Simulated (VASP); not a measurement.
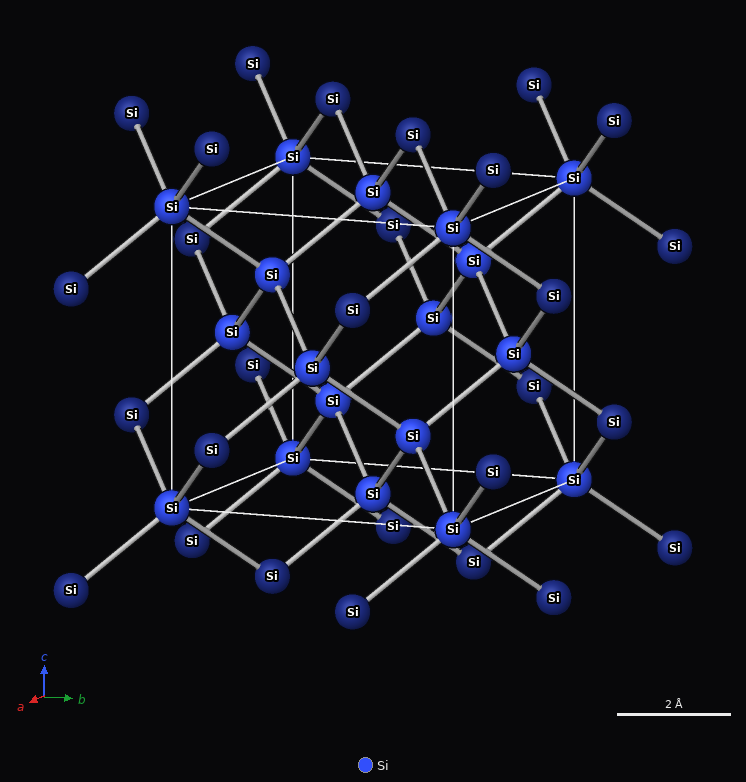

*The input geometry (ball-and-stick view of the cell 4 times as large as that of the calculation, set on its symmetry axes, seen slightly off an axis; neighbours outside the cell are drawn fainter).*

**Run report: Si, potential calculation**

The run: potential calculation of Si (2 atoms in the cell). Method and program: Kohn-Sham DFT of a periodic cell, r2SCAN, VASP PAW PBE potentials, recommended, no spin polarisation (VASP 6.6.1).

The structure was built on a prototype by a generator; it need not be a known phase.

INCAR:
```
SYSTEM = Si
PREC = Accurate ; ENCUT = 520
EDIFF = 1E-7 ; ISMEAR = 0
SIGMA = 0.02 ; LREAL = .FALSE.
LASPH = .TRUE. ; NELM = 80
ALGO = Normal ; ISIF = 2
LWAVE = .FALSE. ; LCHARG = .TRUE.
METAGGA = R2SCAN ; LMIXTAU = .TRUE.
LVHAR = .TRUE.
```

KPOINTS:
```
Automatic mesh
0
G
  10 10 10
  0 0 0
```

POSCAR:
```
Si                                      
1.0
    0.0000000000      2.7200000000      2.7200000000
    2.7200000000      0.0000000000      2.7200000000
    2.7200000000      2.7200000000      0.0000000000
  Si            
     2
Direct
     0.0000000000000000    0.0000000000000000    0.0000000000000000
     0.2500000000000000    0.2500000000000000    0.2500000000000000
```

Machine: 1 thread of Intel Xeon @ 2.90GHz (Ice Lake), 64 GiB of memory available, shared host.

Launched with:
```bash
cat potpaw_PBE.64/Si/POTCAR > POTCAR
mpirun -np 1 vasp_std > vasp.out
```

OSZICAR:
```
N       E                     dE             d eps       ncg     rms          rms(c)
DAV:   1     0.539405374179E+00    0.53941E+00   -0.34729E+03   752   0.806E+02
DAV:   2    -0.184748967474E+02   -0.19014E+02   -0.18419E+02  1216   0.871E+01
DAV:   3    -0.187159882912E+02   -0.24109E+00   -0.24109E+00   912   0.118E+01
DAV:   4    -0.187170963743E+02   -0.11081E-02   -0.11081E-02  1264   0.928E-01
DAV:   5    -0.187170974249E+02   -0.10506E-05   -0.10506E-05   936   0.197E-02    0.600E+00
DAV:   6    -0.175440788013E+02    0.11730E+01   -0.14782E-01   856   0.305E+00    0.421E+00
DAV:   7    -0.184969954629E+02   -0.95292E+00   -0.62496E-01   816   0.409E+00    0.831E-01
DAV:   8    -0.175423288197E+02    0.95467E+00   -0.14257E-01   800   0.271E+00    0.415E-01
DAV:   9    -0.175294123176E+02    0.12917E-01   -0.60172E-02   816   0.215E+00    0.264E-01
DAV:  10    -0.175496464266E+02   -0.20234E-01   -0.18760E-02   784   0.135E+00    0.875E-02
DAV:  11    -0.175498761341E+02   -0.22971E-03   -0.18872E-04  1240   0.136E-01    0.578E-02
DAV:  12    -0.175498980907E+02   -0.21957E-04   -0.19026E-04   792   0.172E-01    0.506E-02
DAV:  13    -0.175498520407E+02    0.46050E-04   -0.14567E-04   800   0.168E-01    0.184E-02
DAV:  14    -0.175499082640E+02   -0.56223E-04   -0.26759E-05   832   0.672E-02    0.131E-02
DAV:  15    -0.175499086254E+02   -0.36140E-06   -0.11059E-06   960   0.140E-02    0.102E-02
DAV:  16    -0.175499083239E+02    0.30149E-06   -0.24670E-07  1008   0.502E-03    0.116E-03
DAV:  17    -0.175499084201E+02   -0.96205E-07   -0.48047E-08   488   0.233E-03
   1 F= -.17549908E+02 E0= -.17549908E+02  d E =-.623759E-19
```

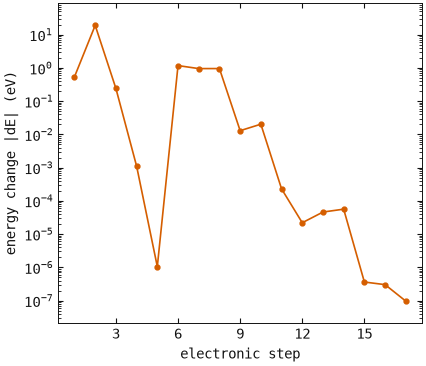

*Convergence of the self-consistent field: energy change |dE| against the electronic step.*

It takes 17 electronic steps. The density is held fixed in the first few steps, and dE rises again when its update begins.

Parts of OUTCAR:
```
SYSTEM = Si
   PREC = Accurate
   ENCUT = 520
   EDIFF = 1E-7
   ISMEAR = 0
   LREAL = .FALSE.
   LASPH = .TRUE.
   NELM = 80
   ISIF = 2
   METAGGA = R2SCAN

 ion  position               nearest neighbor table
   1  0.000  0.000  0.000-   2 2.36   2 2.36   2 2.36   2 2.36
   2  0.250  0.250  0.250-   1 2.36   1 2.36   1 2.36   1 2.36

  LATTYP: Found a face centered cubic cell.
 ALAT       =     5.4400000000

  Lattice vectors:

 A1 = (   0.0000000000,   2.7200000000,   2.7200000000)
 A2 = (   2.7200000000,   0.0000000000,   2.7200000000)
 A3 = (   2.7200000000,   2.7200000000,   0.0000000000)

Analysis of symmetry for initial positions (statically):
=====================================================================
 Subroutine PRICEL returns:
 Original cell was already a primitive cell.

 Routine SETGRP: Setting up the symmetry group for a
 face centered cubic supercell.

 Subroutine GETGRP returns: Found 48 space group operations
 (whereof 24 operations were pure point group operations)
 out of a pool of 48 trial point group operations.

The static configuration has the point symmetry T_d .
 The point group associated with its full space group is O_h .

Analysis of symmetry for dynamics (positions and initial velocities):
=====================================================================
 Subroutine PRICEL returns:
 Original cell was already a primitive cell.

 Routine SETGRP: Setting up the symmetry group for a
 face centered cubic supercell.

 Subroutine GETGRP returns: Found 48 space group operations
 (whereof 24 operations were pure point group operations)
 out of a pool of 48 trial point group operations.

The dynamic configuration has the point symmetry T_d .
 The point group associated with its full space group is O_h .

 Subroutine INISYM returns: Found 48 space group operations
 (whereof 24 operations are pure point group operations),
 and found     1 'primitive' translations

----------------------------------------------------------------------------------------

                                     Primitive cell

  volume of cell :      40.2473

  direct lattice vectors                    reciprocal lattice vectors
     0.000000000  2.720000000  2.720000000    -0.183823529  0.183823529  0.183823529
     2.720000000  0.000000000  2.720000000     0.183823529 -0.183823529  0.183823529
     2.720000000  2.720000000  0.000000000     0.183823529  0.183823529 -0.183823529

  length of vectors
     3.846660890  3.846660890  3.846660890     0.318391693  0.318391693  0.318391693

  position of ions in fractional coordinates (direct lattice)
     0.000000000  0.000000000  0.000000000
     0.250000000  0.250000000  0.250000000

  ion indices of the primitive-cell ions
   primitive index   ion index
                 1           1
                 2           2

----------------------------------------------------------------------------------------

 KPOINTS: Automatic mesh

Automatic generation of k-mesh.
 Grid dimensions read from file:
 generate k-points for:   10   10   10

 Generating k-lattice:

  Cartesian coordinates                     Fractional coordinates (reciprocal lattice)
    -0.018382353  0.018382353  0.018382353     0.100000000  0.000000000  0.000000000
     0.018382353 -0.018382353  0.018382353     0.000000000  0.100000000  0.000000000
     0.018382353  0.018382353 -0.018382353     0.000000000  0.000000000  0.100000000

  Length of vectors
     0.031839169  0.031839169  0.031839169

  Shift w.r.t. Gamma in fractional coordinates (k-lattice)
     0.000000000  0.000000000  0.000000000

 Subroutine IBZKPT returns following result:
 ===========================================

 Found     47 irreducible k-points:

 Following reciprocal coordinates:
            Coordinates               Weight
  0.000000  0.000000  0.000000      1.000000
  0.100000  0.000000  0.000000      8.000000
  0.200000  0.000000  0.000000      8.000000
  0.300000  0.000000  0.000000      8.000000
  0.400000  0.000000  0.000000      8.000000
  0.500000  0.000000  0.000000      4.000000
  0.100000  0.100000  0.000000      6.000000
  0.200000  0.100000  0.000000     24.000000
  0.300000  0.100000  0.000000     24.000000
  0.400000  0.100000  0.000000     24.000000
  0.500000  0.100000  0.000000     24.000000
 -0.400000  0.100000  0.000000     24.000000
 -0.300000  0.100000  0.000000     24.000000
 -0.200000  0.100000  0.000000     24.000000
 -0.100000  0.100000  0.000000     12.000000
  0.200000  0.200000  0.000000      6.000000
  0.300000  0.200000  0.000000     24.000000
  0.400000  0.200000  0.000000     24.000000
  0.500000  0.200000  0.000000     24.000000
 -0.400000  0.200000  0.000000     24.000000
 -0.300000  0.200000  0.000000     24.000000
 -0.200000  0.200000  0.000000     12.000000
  0.300000  0.300000  0.000000      6.000000
  0.400000  0.300000  0.000000     24.000000
 [... further k-points ...]
   k-points           NKPTS =     47   k-points in BZ     NKDIM =     47   number of bands    NBANDS=      8
   number of dos      NEDOS =    301   number of ions     NIONS =      2
   total plane-waves  NPLWV =  27000
   dimension x,y,z NGX =    30 NGY =   30 NGZ =   30
   dimension x,y,z NGXF=    60 NGYF=   60 NGZF=   60
   ions per type =               2
   NGX,Y,Z   is equivalent  to a cutoff of  12.97, 12.97, 12.97 a.u.
   NGXF,Y,Z  is equivalent  to a cutoff of  25.93, 25.93, 25.93 a.u.
 SYSTEM =  Si
   PREC   = accura    normal or accurate (medium, high low for compatibility)
   ISTART =      0    job   : 0-new  1-cont  2-samecut
   ICHARG =      2    charge: 1-file 2-atom 10-const
   ISPIN  =      1    spin polarized calculation?
   LNONCOLLINEAR =      F non collinear calculations
   LSORBIT =      F    spin-orbit coupling
   LASPH  =      T    aspherical Exc in radial PAW
   ENCUT  =  520.0 eV  38.22 Ry    6.18 a.u.   7.15  7.15  7.15*2*pi/ulx,y,z
   NELM   =     80;   NELMIN=  2; NELMDL= -5     # of ELM steps
   EDIFF  = 0.1E-06   stopping-criterion for ELM
   LREAL  =      F    real-space projection
   EDIFFG = 0.1E-05   stopping-criterion for IOM
   NSW    =      0    number of steps for IOM
   IBRION =     -1    ionic relax: 0-MD 1-quasi-New 2-CG
   NFREE  =      0    steps in history (QN), initial steepest desc. (CG)
   ISIF   =      2    stress and relaxation
   ISYM   =      2    0-nonsym 1-usesym 2-fastsym
   POTIM  = 0.5000    time-step for ionic-motion
   TEBEG  =    0.0;   TEEND  =   0.0 temperature during run
   PSTRESS=    0.0 pullay stress
   NELECT =       8.0000    total number of electrons
   NUPDOWN=      -1.0000    fix difference up-down
   EMIN   =  10.00;   EMAX   =-10.00  energy-range for DOS
   EFERMI =   0.00;   METHOD = LEGACY
   ISMEAR =     0;   SIGMA  =   0.02  broadening in eV -4-tet -1-fermi 0-gaus
   EFERMI_NEDOS =   21; number of points for ismear=-14 and -15
   IALGO  =     38    algorithm
   IMIX   =      4    mixing-type and parameters
     AMIX     =   0.40;   BMIX     =  1.00
     AMIX_MAG =   1.60;   BMIX_MAG =  1.00
  volume/ion in A,a.u.               =      20.12       135.80
  Fermi-wavevector in a.u.,A,eV,Ry     =   0.955416  1.805475 12.419671  0.912820
  Thomas-Fermi vector in A             =   2.084252
   LORBIT       =      0    0 simple, 1 ext, 2 COOP (PROOUT), +10 PAW based schemes
   METAGGA = R2SCAN    functional components
   LHFCALC =     F    Hartree Fock is set to
   AEXX    =    0.0000 exact exchange contribution
   IVDW    =     0    specifies the selected vdW correction
   LEPSILON=     F    determine dielectric tensor
   LRPA    =     F    only Hartree local field effects (RPA)
 non-spin polarized calculation
 Gauss-broadening in eV      SIGMA  =   0.02
  energy-cutoff  :      520.00
  volume of cell :       40.25
 maximum number of plane-waves:      1106
 NGX is ok and might be reduce to    30
   NGX = 15   NGY = 15   NGZ = 15

 number of electron       8.0000001 magnetization

 Free energy of the ion-electron system (eV)
  ---------------------------------------------------
  ext. energy  EPLUGINS =         0.00000000
  ---------------------------------------------------
  free energy    TOTEN  =       -17.54990842 eV

  energy without entropy =      -17.54990842  energy(sigma->0) =      -17.54990842

 E-fermi :   5.8022     XC(G=0):  -9.8347     alpha+bet :-11.9186

 val. band max:        5.6856601201   @ k =   0.0000   0.0000   0.0000
 cond. band min:       6.4748149100   @ k =   0.4000   0.4000   0.0000
 fundamental gap:      0.7891547899
 Fermi energy:         5.8021547947

 k-point     1 :       0.0000    0.0000    0.0000
  band No.  band energies     occupation
      1      -6.8041      2.00000
      2       5.6857      2.00000
      3       5.6857      2.00000
      4       5.6857      2.00000
      5       8.4418      0.00000
      6       8.4418      0.00000
      7       8.4418      0.00000
      8       9.6114      0.00000

 k-point     2 :       0.1000    0.0000    0.0000
  band No.  band energies     occupation
      1      -6.6669      2.00000
      2       4.5203      2.00000
      3       5.4773      2.00000
      4       5.4773      2.00000
      5       8.5277      0.00000
      6       8.7496      0.00000
      7       8.7496      0.00000
      8      10.4942      0.00000

 k-point     3 :       0.2000    0.0000    0.0000
  band No.  band energies     occupation
      1      -6.2619      2.00000
      2       2.5844      2.00000
      3       5.0753      2.00000
      4       5.0753      2.00000
      5       8.2212      0.00000
      6       9.2880      0.00000
      7       9.2880      0.00000
      8      12.3018      0.00000

 k-point     4 :       0.3000    0.0000    0.0000
  band No.  band energies     occupation
      1      -5.6173      2.00000
      2       0.7168      2.00000
      3       4.7199      2.00000
      4       4.7199      2.00000
      5       7.8709      0.00000
      6       9.4732      0.00000
      7       9.4732      0.00000
      8      13.7375      0.00000

 k-point     5 :       0.4000    0.0000    0.0000
  band No.  band energies     occupation
      1      -4.8358      2.00000
      2      -0.8279      2.00000
      3       4.4939      2.00000
      4       4.4939      2.00000
      5       7.6335      0.00000
      6       9.3541      0.00000
      7       9.3541      0.00000
      8      14.1324      0.00000

 [... the levels of 18 k-points are left out ...]

 k-point    24 :       0.4000    0.3000    0.0000
  band No.  band energies     occupation
      1      -4.5370      2.00000
      2       0.0642      2.00000
      3       2.7067      2.00000
      4       3.1276      2.00000
      5       6.9513      0.00000
      6       8.2070      0.00000
      7      13.1327      0.00000
      8      13.2201      0.00000

 [... further k-points ...]

------------------------ aborting loop because EDIFF is reached ----------------------------------------

  FORCE on cell =-STRESS in cart. coord.  units (eV):
  Direction    XX          YY          ZZ          XY          YZ          ZX
  --------------------------------------------------------------------------------------
  -------------------------------------------------------------------------------------
  Total       -0.0021395     -0.0021395     -0.0021395     -0.0000000      0.0000000      0.0000000
  in kB       -0.0851698     -0.0851698     -0.0851698     -0.0000000      0.0000000      0.0000000
  external PRESSURE =      -0.0851698 kB  Pullay stress =       0.0000000 kB

 VOLUME and BASIS-vectors are now :
 -----------------------------------------------------------------------------
  energy-cutoff  :      520.00
  volume of cell :       40.25
      direct lattice vectors                 reciprocal lattice vectors
     0.000000000  2.720000000  2.720000000    -0.183823529  0.183823529  0.183823529
     2.720000000  0.000000000  2.720000000     0.183823529 -0.183823529  0.183823529
     2.720000000  2.720000000  0.000000000     0.183823529  0.183823529 -0.183823529

 POSITION                                       TOTAL-FORCE (eV/Angst)
 -----------------------------------------------------------------------------------
      0.00000      0.00000      0.00000         0.000000      0.000000     -0.000000
      1.36000      1.36000      1.36000        -0.000000     -0.000000      0.000000
 -----------------------------------------------------------------------------------
    total drift:                               -0.000000     -0.000000     -0.000000

  FREE ENERGIE OF THE ION-ELECTRON SYSTEM (eV)
  ---------------------------------------------------
  free  energy   TOTEN  =       -17.5499084201 eV

  energy  without entropy=      -17.5499084201  energy(sigma->0) =      -17.54990842
```

CONTCAR:
```
Si
   1.00000000000000
     0.0000000000000000    2.7200000000000002    2.7200000000000002
     2.7200000000000002    0.0000000000000000    2.7200000000000002
     2.7200000000000002    2.7200000000000002    0.0000000000000000
  Si
     2
Direct
     0.0000000000000000    0.0000000000000000    0.0000000000000000
     0.2500000000000000    0.2500000000000000    0.2500000000000000

  0.00000000E+00  0.00000000E+00  0.00000000E+00
  0.00000000E+00  0.00000000E+00  0.00000000E+00
```

Key numbers:

```csv
quantity,value
outcome,converged
space group (tolerance 0.01 Å),Fd-3m (227)
electrons treated,8
free energy,−17.5499 eV
Fermi energy of the self-consistent step,5.802 eV
gap on the k-point mesh,0.79 eV
pressure,−0.01 GPa
largest force (length of the vector),under 0.001 eV/Å
wall time,82 s
peak memory,0.16 GiB
```
